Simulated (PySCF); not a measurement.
**Two runs on C$_{2}$HF$_{3}$**

System: C$_{2}$HF$_{3}$ (Trifluoroethylene), SMILES FC=C(F)F.
Method of run 1: GIAO PBE0/cc-pVDZ NMR shielding, non-relativistic, gas phase (PySCF 2.14.0).

The geometry comes from this level: PBE0-D3(BJ)/def2-SVP. Text and figures count atoms from 1; the logs count them from 0 in places.

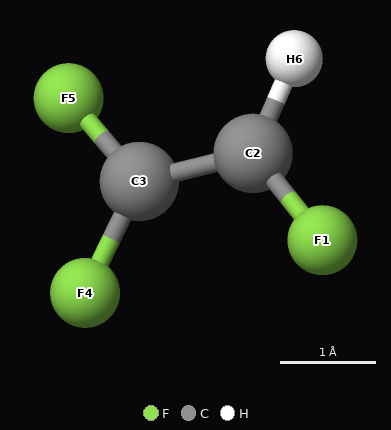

Figure 1. The structure (ball-and-stick view, seen at a tilt; atoms are numbered from 1 in the order of the input).

## Input file, run 1
```
{"job": {"kind": "nmr", "xc": "PBE0", "basis": "cc-pVDZ", "pop": true}, "charge": 0, "multiplicity": 1}
F      1.210845     0.641000    -1.137189
C      0.598236    -0.215883    -0.328975
C     -0.525608     0.113445     0.301121
F     -1.130231     1.266883     0.199004
F     -1.153839    -0.706972     1.106747
H      1.063727    -1.194483    -0.209982
```

The first line tells a small driver script what to run in PySCF; the rest is the geometry in Å.

Launched with:
```bash
OMP_NUM_THREADS=1 python <driver script> task.json out
```

Hardware: 1 CPU thread, shared host.

## Output (run 1)
```
coarse grid: 6056 points
cycle   1  E = -375.8460014993  dE =  8.625e-01  |g| = 7.138e-01  |ddm| = 4.511e+00
cycle   2  E = -375.7415014164  dE =  1.045e-01  |g| = 1.061e+00  |ddm| = 2.132e+00
cycle   3  E = -375.9306054659  dE = -1.891e-01  |g| = 6.776e-02  |ddm| = 1.338e+00
cycle   4  E = -375.9312146755  dE = -6.092e-04  |g| = 4.050e-02  |ddm| = 1.322e-01
cycle   5  E = -375.9315131022  dE = -2.984e-04  |g| = 6.362e-03  |ddm| = 5.848e-02
cycle   6  E = -375.9315201307  dE = -7.028e-06  |g| = 3.050e-03  |ddm| = 1.283e-02
final grid: 62600 points
cycle   7  E = -375.9334920869  dE = -1.891e-05  |g| = 5.512e-03  |ddm| = 3.173e-02
cycle   8  E = -375.9334843489  dE =  7.738e-06  |g| = 8.233e-03  |ddm| = 1.996e-02
cycle   9  E = -375.9334987193  dE = -1.437e-05  |g| = 5.942e-04  |ddm| = 1.200e-02
cycle  10  E = -375.9334987854  dE = -6.606e-08  |g| = 2.288e-04  |ddm| = 1.206e-03
cycle  11  E = -375.9334987954  dE = -9.950e-09  |g| = 5.833e-05  |ddm| = 3.573e-04
cycle  12  E = -375.9334987959  dE = -5.809e-10  |g| = 9.870e-06  |ddm| = 8.526e-05
converged SCF energy = -375.9334987959

GIAO shielding tensors (ppm)
atom      isotropic    diamagn.    paramagn.     s11        s22        s33       span
  0 F      400.402     467.785     -67.383    322.218    405.315    473.674    151.456
  1 C       80.651     253.260    -172.609     31.143     97.888    112.922     81.779
  2 C       40.864     253.429    -212.566    -26.513     67.259     81.846    108.359
  3 F      292.171     470.458    -178.287    253.119    299.679    323.715     70.596
  4 F      317.098     471.306    -154.208    294.926    315.775    340.594     45.669
  5 H       25.167      30.094      -4.927     22.862     23.976     28.662      5.800
```

The input of run 2 differs as follows (lines with − go, lines with + come):
```diff
-"basis": "cc-pVDZ"
+"basis": "IGLO-III"
```

Predict how the results change.

The total energy of run 2 is 94.5 kcal/mol lower, which measures the change of settings and not a stability. The HOMO goes from −7.20 to −7.55 eV. The LUMO goes from 0.91 to 0.45 eV. The dipole moment goes from 1.11 to 1.21 D. Of all shieldings, the largest change is that of C3, by −25.8 ppm. The SCF takes 13 iterations against 12. The basis functions go from 75 to 185.

## Output (run 2)
```
coarse grid: 6056 points
cycle   1  E = -375.9997685345  dE =  8.566e-01  |g| = 7.077e-01  |ddm| = 1.787e+00
cycle   2  E = -375.8979418124  dE =  1.018e-01  |g| = 1.085e+00  |ddm| = 6.298e-01
cycle   3  E = -376.0758298326  dE = -1.779e-01  |g| = 7.426e-02  |ddm| = 3.910e-01
cycle   4  E = -376.0763774204  dE = -5.476e-04  |g| = 4.776e-02  |ddm| = 4.683e-02
cycle   5  E = -376.0767308904  dE = -3.535e-04  |g| = 8.062e-03  |ddm| = 2.161e-02
cycle   6  E = -376.0767400720  dE = -9.182e-06  |g| = 2.964e-03  |ddm| = 4.190e-03
final grid: 62600 points
cycle   7  E = -376.0840740838  dE = -6.814e-05  |g| = 5.376e-03  |ddm| = 3.194e-02
cycle   8  E = -376.0840669824  dE =  7.101e-06  |g| = 7.755e-03  |ddm| = 6.303e-03
cycle   9  E = -376.0840800179  dE = -1.304e-05  |g| = 8.852e-04  |ddm| = 3.877e-03
cycle  10  E = -376.0840801540  dE = -1.362e-07  |g| = 3.577e-04  |ddm| = 5.830e-04
cycle  11  E = -376.0840801733  dE = -1.931e-08  |g| = 1.331e-04  |ddm| = 1.721e-04
cycle  12  E = -376.0840801758  dE = -2.463e-09  |g| = 1.005e-05  |ddm| = 4.933e-05
cycle  13  E = -376.0840801758  dE = -8.640e-12  |g| = 4.921e-06  |ddm| = 4.958e-06
converged SCF energy = -376.0840801758

GIAO shielding tensors (ppm)
atom      isotropic    diamagn.    paramagn.     s11        s22        s33       span
  0 F      388.582     466.688     -78.106    311.192    396.953    457.601    146.409
  1 C       57.226     251.109    -193.883      2.785     76.596     92.297     89.512
  2 C       15.056     252.630    -237.574    -59.228     45.654     58.743    117.970
  3 F      272.999     466.734    -193.735    237.953    281.867    299.176     61.223
  4 F      304.395     466.681    -162.286    272.976    300.405    339.803     66.827
  5 H       24.772      29.241      -4.470     22.654     22.932     28.729      6.075
```

## The two runs side by side

| quantity | run 1 | run 2 |
| --- | --- | --- |
| outcome | converged | converged |
| total energy (hartree) | −375.933499 | −376.084080 |
| HOMO (eV) | −7.20 | −7.55 |
| LUMO (eV) | 0.91 | 0.45 |
| dipole moment (D) | 1.11 | 1.21 |
| shielding of F1 (ppm) | 400.4 | 388.6 |
| shielding of C2 (ppm) | 80.7 | 57.2 |
| shielding of C3 (ppm) | 40.9 | 15.1 |
| shielding of F4 (ppm) | 292.2 | 273.0 |
| shielding of F5 (ppm) | 317.1 | 304.4 |
| shielding of H6 (ppm) | 25.2 | 24.8 |
| SCF iterations | 12 | 13 |
| basis functions | 75 | 185 |
| wall time (shared host) | 3.4 s | 13 s |

Hardware for the timed runs behind this: one thread of Arm Neoverse V1. The machines were shared with other jobs.
